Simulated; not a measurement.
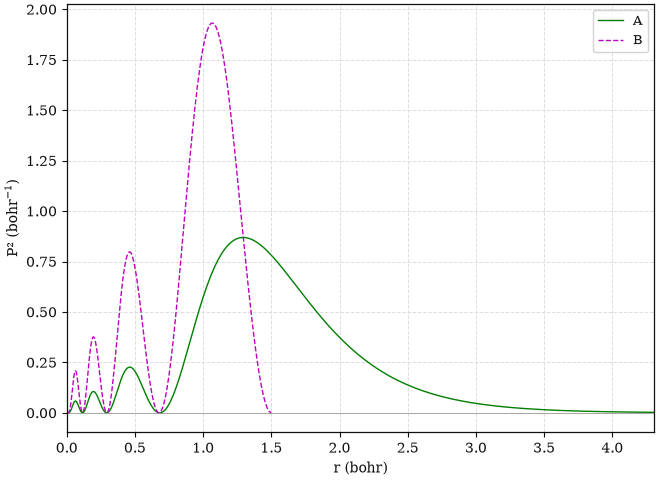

A free Fl atom in [Rn] 5f14 6d10 7s2 7p2 (high spin) was computed in two surroundings: the free atom or ion; the hard spherical wall at 1.5 bohr. Level of theory: scalar-relativistic Kohn-Sham, PBE, spin-polarised, spherical densities, point nucleus. Computed with the in-house radial solver.

The plot shows P² of the 6d down orbital in both runs (large components where relativistic).

> Which curve belongs to which run?

A is the free atom or ion (⟨r⟩ = 1.54 bohr, eigenvalue −16.8 eV); B is the hard spherical wall at 1.5 bohr (⟨r⟩ = 0.943 bohr, eigenvalue 192.8 eV). The tighter surroundings squeeze the orbital.

Of two timed runs behind this, the shorter took 0.41 s of wall time and the longer 0.48 s, on one thread (processor not recorded).
